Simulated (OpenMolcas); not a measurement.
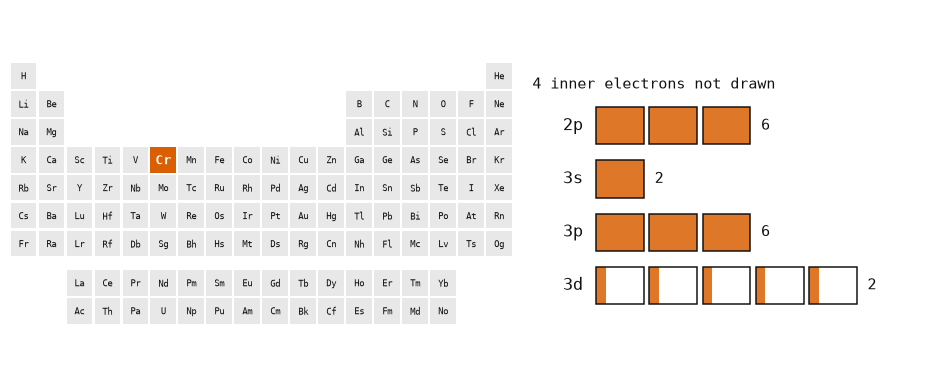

*Left, the place of chromium in the periodic table; right, the outer shells of the leading configuration of the lowest level: a box for each of the 2l + 1 orbitals, shaded by the share of the shell that is filled, with the electron count at the right.*

## Run report: Cr⁴⁺ complex, multiconfigurational calculation

- system: Cr⁴⁺ with 6 ligands (H2O; tetragonal octahedron, 1.84 Å), with no charges around it.
- method: state-averaged CASSCF, active space 2 electrons in the shell 3d, basis ANO-RCC-VTZP on the metal and ANO-RCC-VDZP on the ligands, DKH2 scalar Hamiltonian, spin-orbit coupling by RASSI with atomic mean-field integrals (OpenMolcas)

Input:
```
&GATEWAY
Coord
19

Cr 0.0 0.0 0.0
O 1.840000 0.000000 0.000000
H 2.416978 0.779741 0.000000
H 2.416978 -0.779741 0.000000
O 0.000000 1.840000 0.000000
H 0.000000 2.416978 0.779741
H 0.000000 2.416978 -0.779741
O -1.840000 0.000000 0.000000
H -2.416978 0.779741 0.000000
H -2.416978 -0.779741 0.000000
O 0.000000 -1.840000 0.000000
H 0.000000 -2.416978 0.779741
H 0.000000 -2.416978 -0.779741
O 0.000000 0.000000 1.968800
H 0.779741 0.000000 2.545778
H -0.779741 0.000000 2.545778
O 0.000000 0.000000 -1.968800
H 0.779741 0.000000 -2.545778
H -0.779741 0.000000 -2.545778
Basis=Cr.ANO-RCC-VTZP,H.ANO-RCC-VDZP,O.ANO-RCC-VDZP
Group=XYZ
NoMove
AngMom=0.0 0.0 0.0
AMFI
RICD
&SEWARD
&RASSCF
FileOrb=start.orb
Symmetry=1
Spin=3
nActEl=2 0 0
Inactive=18 21
Ras2=5 0
CIRoot=10 10 1
SDav=10
CIMx=300
Iter=150 100
PrWF=0.3
OrbListing=Nothing
MaxOrb=0
LevShft=1.0
>>> COPY $Project.JobIph JOB001
&RASSCF
FileOrb=start.orb
Symmetry=1
Spin=1
nActEl=2 0 0
Inactive=18 21
Ras2=5 0
CIRoot=15 15 1
SDav=15
CIMx=300
Iter=150 100
PrWF=0.3
OrbListing=Nothing
MaxOrb=0
LevShft=1.0
>>> COPY $Project.JobIph JOB002
&RASSI
NrOfJobIphs=2 10 15
1 2 3 4 5 6 7 8 9 10
1 2 3 4 5 6 7 8 9 10 11 12 13 14 15
IphNames
JOB001
JOB002
EJob
SpinOrbit
DIPRint=1.0
SOCoupling=1000.0
Subsets=2
Property=9
'ANGMOM' 1 'ANGMOM' 2 'ANGMOM' 3 'MLTPL  1' 1 'MLTPL  1' 2 'MLTPL  1' 3
'AMFI' 1 'AMFI' 2 'AMFI' 3
SOProperty=3
'ANGMOM' 1 'ANGMOM' 2 'ANGMOM' 3
```

The file start.orb holds starting orbitals from an earlier step. A driver script formed the levels outside the program, from RASSI's spin-orbit matrix and the active-space energies, averaged over the components of each term or state.

Run as:
```bash
OMP_NUM_THREADS=1 MOLCAS_MEM=2457 MOLCAS_PROJECT=a pymolcas a.inp > a.log  # once for each step of the input, in one work folder
```

The program's output (extracts):
```
--- SEWARD ---
Basis set label: CR.ANO-RCC...6S5P3D2F1G.

      Electronic valence basis set:
      ------------------
      Associated Effective Charge  24.000000 au
      Associated Actual Charge     24.000000 au
      Nuclear Model: Point charge

      Shell  nPrim  nBasis  Cartesian Spherical Contaminant
         s      21       6        X
         p      15       5        X
         d      10       3                 X
         f       6       2                 X
         g       4       1                 X
                  Relativistic Douglas-Kroll-Hess integrals:
                    - DKH order of Hamiltonian: 2
                    - DKH order of Properties : 0
                  Atomic mean-field integrals
--- RASSCF ---
Wave function specifications:
      -----------------------------

      Number of closed shell electrons          78
      Number of electrons in active shells       2
      Max number of holes in RAS1 space          0
      Max nr of electrons in RAS3 space          0
      Number of inactive orbitals               39
      Number of active orbitals                  5
      Number of secondary orbitals             159
      Spin quantum number                      1.0
      State symmetry                             1
Orbital specifications:
      -----------------------

      Symmetry species                           1   2
                                                ag  au
      Frozen orbitals                            0   0
      Inactive orbitals                         18  21
      Active orbitals                            5   0
      RAS1 orbitals                              0   0
      RAS2 orbitals                              5   0
      RAS3 orbitals                              0   0
      Secondary orbitals                        79  80
      Deleted orbitals                           0   0
      Number of basis functions                102 101
      Number of CSFs                            10
      Number of root(s) required                10
      Iter CI   SX   CI       RASSCF       Energy    max ROT     max BLB   max BLB  Level Ln srch  Step   QN
          iter iter root      energy       change     param      element    value   shift minimum  type update
 Nr of preliminary CI iterations:   1
      Total energies have been shifted. Add                -1000.00 au
        1   1   13    0  -503.34723379    0.00E+00  -1.42E-01*   4  32 2 -4.83E-01*  1.21   0.00    SX    NO
        2   1   14    0  -504.03610736   -6.89E-01*  1.12E-01*  14  23 1 -2.53E-01*  0.88   0.00    SX    NO
        3   1   15    0  -504.21502357   -1.79E-01*  6.48E-02   14  23 1 -1.38E-01*  0.69   0.00    SX    NO
        4   1   14    0  -504.26433728   -4.93E-02*  3.08E-02   14  23 1 -6.27E-02*  0.62   0.00    SX    NO
        5   1   14    0  -504.27855236   -1.42E-02*  2.97E-02   15  21 1  3.11E-02*  0.60   2.10    LS   YES
        6   1   14    0  -504.28395831   -5.41E-03* -6.87E-03   10  30 1  1.19E-02*  0.58   1.14    QN   YES
        7   1   12    0  -504.28476010   -8.02E-04* -5.85E-03   17  22 1 -5.00E-03*  0.59   1.42    QN   YES
        8   1   11    0  -504.28496481   -2.05E-04*  2.87E-03   14  23 1  3.81E-03*  0.58   1.26    QN   YES
        9   1   11    0  -504.28501701   -5.22E-05*  2.39E-03   17  22 1 -1.42E-03*  0.59   1.52    QN   YES
       10   1   10    0  -504.28503778   -2.08E-05* -6.57E-04   15  21 1 -6.53E-04*  0.59   1.25    QN   YES
       11   1    9    0  -504.28504078   -2.99E-06* -2.12E-04   12  19 1  2.75E-04*  0.59   1.27    QN   YES
       12   1    8    0  -504.28504123   -4.57E-07* -1.03E-04   11  20 1 -1.12E-04*  0.59   1.30    QN   YES
       13   1    7    0  -504.28504131   -8.03E-08* -4.04E-05   15  21 1 -4.12E-05   0.59   1.31    QN   YES
       14   1    7    0  -504.28504133   -1.32E-08* -1.44E-05   15  21 1 -1.51E-05   0.59   1.25    QN   YES
       15   1    5    0  -504.28504133   -1.64E-09   5.30E-06   15  21 1 -4.99E-06   0.59   1.28    QN   YES
      Convergence after 15 iterations
       16   1    5    0  -504.28504133   -2.50E-10   5.30E-06   18  20 1 -2.73E-06   0.59   1.28    QN   YES
      Natural orbitals and occupation numbers for root  1
      sym 1:   0.026785   0.973215   0.026785   0.973215   0.000000
      Natural orbitals and occupation numbers for root  2
      sym 1:   0.963032   0.963032   0.036968  -0.000000   0.036968
      Natural orbitals and occupation numbers for root  3
      sym 1:   0.952978   0.047022  -0.000000   0.952978   0.047022
::    RASSCF root number  1 Total energy:  -1504.38033715
::    RASSCF root number  2 Total energy:  -1504.38015389
::    RASSCF root number  3 Total energy:  -1504.37245779
::    RASSCF root number  4 Total energy:  -1504.29679891
::    RASSCF root number  5 Total energy:  -1504.28721866
::    RASSCF root number  6 Total energy:  -1504.27993040
::    RASSCF root number  7 Total energy:  -1504.23491548
::    RASSCF root number  8 Total energy:  -1504.22525988
::    RASSCF root number  9 Total energy:  -1504.20783891
::    RASSCF root number 10 Total energy:  -1504.18550223
--- RASSCF ---
Wave function specifications:
      -----------------------------

      Number of closed shell electrons          78
      Number of electrons in active shells       2
      Max number of holes in RAS1 space          0
      Max nr of electrons in RAS3 space          0
      Number of inactive orbitals               39
      Number of active orbitals                  5
      Number of secondary orbitals             159
      Spin quantum number                      0.0
      State symmetry                             1
Orbital specifications:
      -----------------------

      Symmetry species                           1   2
                                                ag  au
      Frozen orbitals                            0   0
      Inactive orbitals                         18  21
      Active orbitals                            5   0
      RAS1 orbitals                              0   0
      RAS2 orbitals                              5   0
      RAS3 orbitals                              0   0
      Secondary orbitals                        79  80
      Deleted orbitals                           0   0
      Number of basis functions                102 101
      Number of CSFs                            15
      Number of root(s) required                15
      Iter CI   SX   CI       RASSCF       Energy    max ROT     max BLB   max BLB  Level Ln srch  Step   QN
          iter iter root      energy       change     param      element    value   shift minimum  type update
 Nr of preliminary CI iterations:   1
      Total energies have been shifted. Add                -1000.00 au
        1   1   13    0  -504.21655326    0.00E+00  -9.92E-03   20  26 1 -6.53E-03*  0.58   0.00    SX    NO
        2   1   12    0  -504.21742130   -8.68E-04*  2.89E-03   13  22 1 -3.75E-03*  0.58   0.00    SX    NO
        3   1   12    0  -504.21758043   -1.59E-04* -1.51E-03   13  22 1 -1.19E-03*  0.58   0.00    SX    NO
        4   1   10    0  -504.21761851   -3.81E-05* -5.37E-04   16  22 1 -8.54E-04*  0.58   0.00    SX    NO
        5   1   10    0  -504.21762921   -1.07E-05* -5.81E-04   18  20 1 -4.86E-04*  0.58   2.09    LS   YES
        6   1   10    0  -504.21763320   -3.99E-06* -1.85E-04    9  34 2  8.92E-04*  0.58   1.00    QN   YES
        7   1    9    0  -504.21763437   -1.17E-06*  1.13E-04    8  32 2 -2.22E-04*  0.58   0.92    QN   YES
        8   1    8    0  -504.21763473   -3.59E-07*  1.36E-04    8  32 2 -1.01E-04*  0.58   2.20    LS   YES
        9   1    8    0  -504.21763488   -1.53E-07* -5.48E-05   13  22 1  8.84E-05   0.58   1.01    QN   YES
       10   1    7    0  -504.21763493   -5.42E-08* -3.66E-05   15  21 1 -3.78E-05   0.58   1.67    LS   YES
       11   1    7    0  -504.21763495   -1.03E-08* -1.10E-05    9  34 2 -5.27E-05   0.58   1.00    QN   YES
       12   1    6    0  -504.21763495   -6.93E-09   8.09E-06   12  24 1  1.20E-05   0.58   1.47    QN   YES
      Convergence after 12 iterations
       13   1    6    0  -504.21763495   -1.19E-09   8.09E-06    7  33 2  4.20E-06   0.58   1.47    QN   YES
      Natural orbitals and occupation numbers for root  1
      sym 1:   0.969142   0.030859   0.000000   0.969141   0.030859
      Natural orbitals and occupation numbers for root  2
      sym 1:   1.469132   0.230917   0.007994   0.288401   0.003556
      Natural orbitals and occupation numbers for root  3
      sym 1:   0.976643   0.976643   0.023357   0.023357  -0.000000
::    RASSCF root number  1 Total energy:  -1504.31314651
::    RASSCF root number  2 Total energy:  -1504.31312170
::    RASSCF root number  3 Total energy:  -1504.31176854
::    RASSCF root number  4 Total energy:  -1504.30473105
::    RASSCF root number  5 Total energy:  -1504.30158863
::    RASSCF root number  6 Total energy:  -1504.23233552
::    RASSCF root number  7 Total energy:  -1504.22375172
::    RASSCF root number  8 Total energy:  -1504.22251821
::    RASSCF root number  9 Total energy:  -1504.21710668
::    RASSCF root number 10 Total energy:  -1504.20007510
::    RASSCF root number 11 Total energy:  -1504.18938091
::    RASSCF root number 12 Total energy:  -1504.17991805
::    RASSCF root number 13 Total energy:  -1504.12235777
::    RASSCF root number 14 Total energy:  -1504.11409494
::    RASSCF root number 15 Total energy:  -1504.01862897
--- RASSI ---
SPIN-FREE ENERGIES:
  (Shifted by EMIN (a.u.) =      -1504.3803371452)

 SF State       Relative EMIN(au)   Rel lowest level(eV)    D:o, cm**(-1)

     1             0.0000000000        0.0000000000              0.0000
     2             0.0001832596        0.0049867480             40.2208
     3             0.0078793525        0.2144081035           1729.3180
    11             0.0671906371        1.8283503792          14746.6403
    12             0.0672154491        1.8290255485          14752.0859
    13             0.0685686034        1.8658467506          15049.0689
    14             0.0756060908        2.0573465399          16593.6189
    15             0.0787485147        2.1428562501          17283.3012
     4             0.0835382331        2.2731911262          18334.5229
     5             0.0931184846        2.5338830515          20437.1451
     6             0.1004067493        2.7322068380          22036.7343
     7             0.1454216641        3.9571250716          31916.3661
    16             0.1480016224        4.0273293123          32482.6015
     8             0.1550772664        4.2198673936          34035.5259
    17             0.1565854259        4.2609065039          34366.5286
    18             0.1578189370        4.2944720508          34637.2530
    19             0.1632304644        4.4417272137          35824.9460
     9             0.1724982355        4.6939161133          37858.9866
    20             0.1802620445        4.9051801183          39562.9458
    21             0.1909562372        5.1961839276          41910.0498
    10             0.1948349153        5.3017281346          42761.3212
    22             0.2004190945        5.4536813910          43986.9069
    23             0.2579793771        7.0199764749          56619.9287
    24             0.2662422102        7.2448196155          58433.4109
    25             0.3617081707        9.8425807412          79385.7674
     Dipole printing threshold changed to   1.00000000E+00
Eigenvalues of complex Hamiltonian:
   -----------------------------------
  (Shifted by EMIN (a.u.) =      -1504.3803371452)

 SO State       Relative EMIN(au)   Rel lowest level(eV)    D:o, cm**(-1)

     1            -0.0008371078        0.0000000000              0.0000
     2            -0.0008098737        0.0007410789              5.9772
     3            -0.0001273905        0.0193123924            155.7649
     4             0.0000746512        0.0248102285            200.1080
     5             0.0007186033        0.0423330572            341.4391
     6             0.0009338688        0.0481907283            388.6844
     7             0.0079317538        0.2386128799           1924.5427
     8             0.0079439630        0.2389451091           1927.2223
     9             0.0080250104        0.2411505214           1945.0101
    10             0.0670818240        1.8481682878          14906.4825
    11             0.0672056043        1.8515365219          14933.6492
    12             0.0684500383        1.8853992960          15206.7709
    13             0.0754149801        2.0749250172          16735.3989
    14             0.0787297895        2.1651255766          17462.9155
    15             0.0835417151        2.2960647426          18519.0111
    16             0.0836090820        2.2978978887          18533.7964
    17             0.0836844126        2.2999477397          18550.3295
    18             0.0931436701        2.5573472490          20626.3966
    19             0.0931545658        2.5576437350          20628.7879
    20             0.0931680179        2.5580097851          20631.7403
    21             0.1004335166        2.7557140778          22226.3330
    22             0.1004337813        2.7557212811          22226.3911
    23             0.1004467960        2.7560754284          22229.2475
    24             0.1452647451        3.9756339511          32065.6503
    25             0.1453928095        3.9791187613          32093.7572
    26             0.1454041983        3.9794286660          32096.2568
    27             0.1480592027        4.0516750169          32678.9629
    28             0.1549052182        4.2379645885          34181.4896
    29             0.1549876327        4.2402072018          34199.5775
    30             0.1551481894        4.2445761722          34234.8156
    31             0.1567753511        4.2888534977          34591.9363
    32             0.1578821258        4.3189703724          34834.8453
    33             0.1632202391        4.4642278354          36006.4258
    34             0.1724900596        4.7164725006          38040.9162
    35             0.1725129335        4.7170949302          38045.9364
    36             0.1725587378        4.7183413289          38055.9893
    37             0.1802751237        4.9283148851          39749.5402
    38             0.1908328115        5.2156042064          42066.6849
    39             0.1949078437        5.3264914808          42961.0511
    40             0.1949338853        5.3272001089          42966.7665
    41             0.1950457492        5.3302440815          42991.3178
Weights of the five most important spin-orbit-free states for each spin-orbit state.

 SO State  Total energy (au)           Spin-free states, spin, and weights
 -------------------------------------------------------------------------------------------------------
    1        -0.000837       1 1.0  0.5612    2 1.0  0.4378    5 1.0  0.0003    3 1.0  0.0002   15 0.0  0.0002
    2        -0.000810       1 1.0  0.5517    2 1.0  0.4479   14 0.0  0.0002    4 1.0  0.0001    6 1.0  0.0001
    3        -0.000127       1 1.0  0.9875    3 1.0  0.0121    5 1.0  0.0002   13 0.0  0.0001   19 0.0  0.0000
    4         0.000075       2 1.0  0.9894    3 1.0  0.0102    5 1.0  0.0001   11 0.0  0.0001   17 0.0  0.0000
    5         0.000719       2 1.0  0.5486    1 1.0  0.4236    3 1.0  0.0273   12 0.0  0.0002    4 1.0  0.0002
    6         0.000934       2 1.0  0.5518    1 1.0  0.4480    4 1.0  0.0001    6 1.0  0.0001   20 0.0  0.0000
    7         0.007932       3 1.0  0.9895    2 1.0  0.0103    6 1.0  0.0001   11 0.0  0.0001   17 0.0  0.0000
    8         0.007944       3 1.0  0.9875    1 1.0  0.0121    4 1.0  0.0002   13 0.0  0.0001   21 0.0  0.0000
    9         0.008025       3 1.0  0.9718    1 1.0  0.0147    2 1.0  0.0130   12 0.0  0.0002    4 1.0  0.0002
   10         0.067082      11 0.0  0.9958    5 1.0  0.0024    6 1.0  0.0015    3 1.0  0.0001    2 1.0  0.0001
   11         0.067206      12 0.0  0.9991    7 1.0  0.0003    3 1.0  0.0003    5 1.0  0.0001    2 1.0  0.0001
   12         0.068450      13 0.0  0.9929    4 1.0  0.0053    5 1.0  0.0012    7 1.0  0.0002    3 1.0  0.0001
```

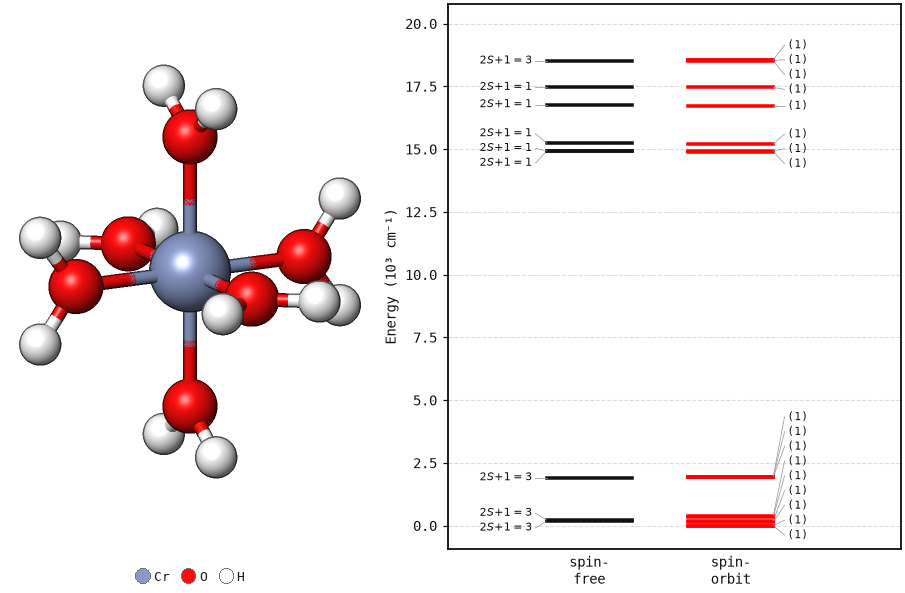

*Cr⁴⁺ (3d²) with 6 ligands, H₂O, at 1.84 Å (arrangement: tetragonal octahedron, Ci), axial distortion 1.07, and its levels. Labels give the representation in O, Td, D4 or D3 as the site allows (double group for half-integer spin) where it could be assigned and, in brackets, the degeneracy; spin-free states, where drawn, share the zero of the spin-orbit levels.*

The ground level is non-degenerate, 100 % from states of spin multiplicity 3. The next level lies at 6.0 cm⁻¹. The active orbitals hold 81 to 94 % metal character (Löwdin), and the Mulliken charge of the metal is +2.84.

Results in brief:

- outcome: converged
- energy of the lowest spin-free term: −1504.38034 hartree
- energy of the lowest spin-orbit level: −1504.38117 hartree
- largest spread among components of a term: 0.0 cm⁻¹
- hardware: 1 thread of Intel Xeon (Granite Rapids), 16 GiB of memory available, shared host
- wall time: 27 s
- peak memory: 0.2 GiB

Remarks:

Without dynamic correlation the splittings between terms come out too large, often by 20 to 50 %. Caveats: covalent bonds, ligand orbitals missing from the active space; distances are set from ionic radii, not optimised.
